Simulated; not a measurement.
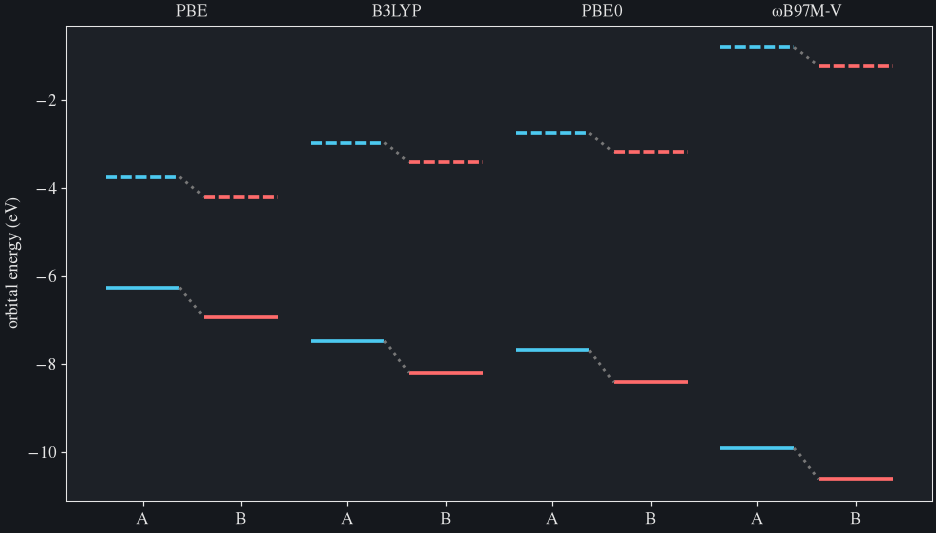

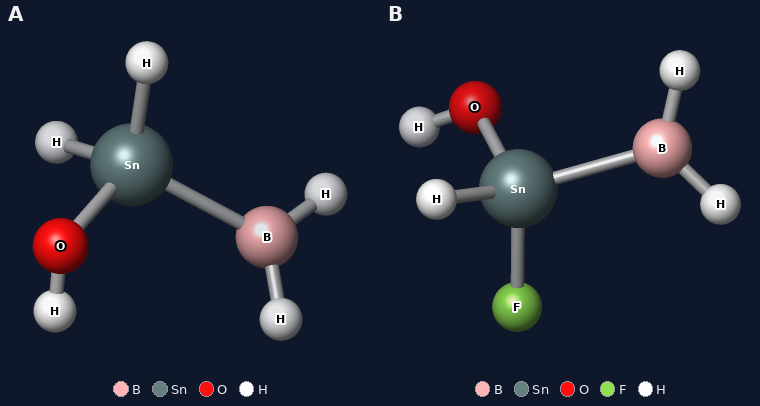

One change: A, BSnH₅O (SMILES [BH2][SnH2][OH]), becomes B, BSnH₄OF (SMILES [BH2][Sn@@H]([OH])[F]). H on Sn is replaced by F. HOMO (solid) and LUMO (dashed) computed in def2-TZVPP at PBE0-D4/def2-TZVP geometries, both minima by their frequencies, gas phase.

**What does the change do to HOMO and LUMO?**

PBE: the HOMO falls by 0.67 eV, the LUMO falls by 0.45 eV, and the separation goes from 2.52 to 2.74 eV. B3LYP: the HOMO falls by 0.72 eV, the LUMO falls by 0.44 eV, and the separation goes from 4.51 to 4.78 eV. PBE0: the HOMO falls by 0.72 eV, the LUMO falls by 0.44 eV, and the separation goes from 4.94 to 5.22 eV. ωB97M-V: the HOMO falls by 0.71 eV, the LUMO falls by 0.42 eV, and the separation goes from 9.10 to 9.40 eV.

**Do the functionals agree on the effect?**

They agree on the direction for both levels; the HOMO shift lies between −0.72 and −0.67 eV and the LUMO shift between −0.45 and −0.42 eV, while the separations themselves differ by up to 6.7 eV between functionals.

Known limits of this run: core potentials past krypton; spin-orbit coupling is left out, and with Sn it can shift these values.
